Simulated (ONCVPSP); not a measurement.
## Bi: pseudopotential generation

Bismuth (Bi, Z = 83), core [Kr] 4d10 4f14 5s2, reference valence 5p6 5d10 6s2 6p3, valence charge 21. Level asked for: ONCV potential, PBE, scalar-relativistic, made with ONCVPSP 4.0.1.

**The input**
```
# ATOM AND REFERENCE CONFIGURATION
# atsym  z   nc   nv     iexc    psfile
  Bi 83.00   11    4        4      upf
#
#   n    l    f
    1    0    2.00
    2    0    2.00
    2    1    6.00
    3    0    2.00
    3    1    6.00
    3    2   10.00
    4    0    2.00
    4    1    6.00
    4    2   10.00
    4    3   14.00
    5    0    2.00
    5    1    6.00
    5    2   10.00
    6    0    2.00
    6    1    3.00
#
# PSEUDOPOTENTIAL AND OPTIMIZATION
# lmax
    2
#
#   l,   rc,      ep,       ncon, nbas, qcut
    0    1.15    0.00    3    7    4.70
    1    1.75    0.00    4    8    9.20
    2    1.15    0.00    4    9    7.60
#
# LOCAL POTENTIAL
# lloc, lpopt,  rc(5),   dvloc0
    0    5    1.15    0.00
#
# VANDERBILT-KLEINMAN-BYLANDER PROJECTORs
# l, nproj, debl
    0    0    1.40
    1    2    3.80
    2    2    0.50
#
# MODEL CORE CHARGE
# icmod, fcfact, rcfact
    2    0.70    0.65
#
# LOG DERIVATIVE ANALYSIS
# epsh1, epsh2, depsh
   -5.00    5.00    0.04
#
# OUTPUT GRID
# rlmax, drl
    6.00    0.01
#
# TEST CONFIGURATIONS
# ncnf
    4
# nvcnf
#   n    l    f
    4
    5    1    6.00
    5    2   10.00
    6    0    2.00
    6    1    2.00
#
    4
    5    1    6.00
    5    2   10.00
    6    0    2.00
    6    1    1.00
#
    4
    5    1    6.00
    5    2   10.00
    6    0    2.00
    6    1    0.00
#
    4
    5    1    6.00
    5    2   10.00
    6    0    0.00
    6    1    5.00
#
```

Launched with:
```bash
oncvpsp.x < Bi.dat > Bi.out
```

**Log (extracts)**
```
ONCVPSP  (Optimized Norm-Conservinng Vanderbilt PSeudopotential)
scalar-relativistic version 4.0.1

#   n    l    f        energy (Ha)
    1    0    2.00    -3.3327542E+03
    2    0    2.00    -5.9879428E+02
    2    1    6.00    -5.1208138E+02
    3    0    2.00    -1.4454215E+02
    3    1    6.00    -1.1977608E+02
    3    2   10.00    -9.4941820E+01
    4    0    2.00    -3.3177485E+01
    4    1    6.00    -2.5065335E+01
    4    2   10.00    -1.5804416E+01
    4    3   14.00    -5.6076719E+00
    5    0    2.00    -5.7986858E+00
    5    1    6.00    -3.5227282E+00
    5    2   10.00    -9.9525491E-01
    6    0    2.00    -5.3201880E-01
    6    1    3.00    -1.6798113E-01

Reference configufation results
  iterations    22
  all-electron total energy (Ha)   -2.15307709D+04

Begin loop to  construct optimized pseudo wave functions
and semi-local pseudopoentials for all angular momenta

Calculating optimized projector #   1

 for l=   0

    Fraction of norm inside rc  0.060403
    Optimizing pswf for qcut=   4.69 a_B^-1,  ecut=  10.99 Ha
    Residual kinetic energy error=  1.30D-02 Ha
 ERROR pspot:  first pseudo wave function has node,          program will stop
 ERROR pspot: try changing psp parameters for this l
```

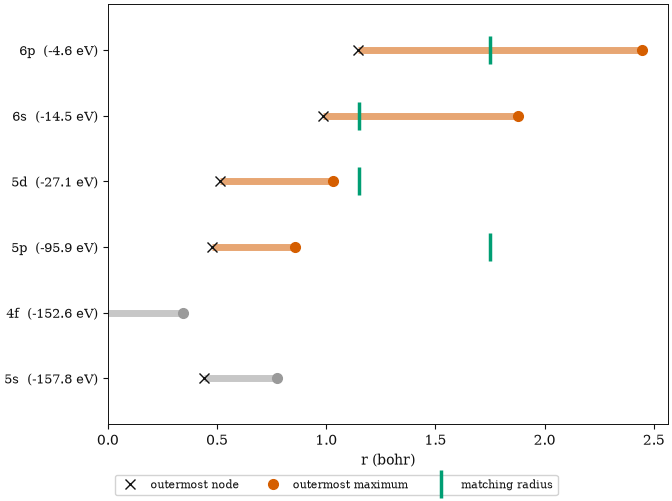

**Figure 1.** Outer shells of the all-electron reference atom: each bar runs from the outermost node (or the nucleus) to the outermost maximum of u(r); the tick is the radius chosen for the pseudo-wave. Shells without a tick have no pseudo-wave of their own. Levels, nodes and maxima are from ld1.x, scalar-relativistic.

- Radii against the shells: 5p: 1.75 bohr, outside the maximum; 5d: 1.15 bohr, outside the maximum; 6s: 1.15 bohr, between node and maximum; 6p: 1.75 bohr, between node and maximum.

**Outcome**

- outcome: ended with an error
- hardware: 1 CPU thread, shared host

**Diagnosis**

The generator stopped with the message “ERROR pspot: first pseudo wave function has node, program will stop”. In words: the optimised pseudo-wave of the first projector has a node, so the radial equation cannot be inverted for a potential. It was at work on the s channel when it stopped.

The ONCVPSP run behind this lasted 0.35 s of wall time on one thread (processor not recorded).
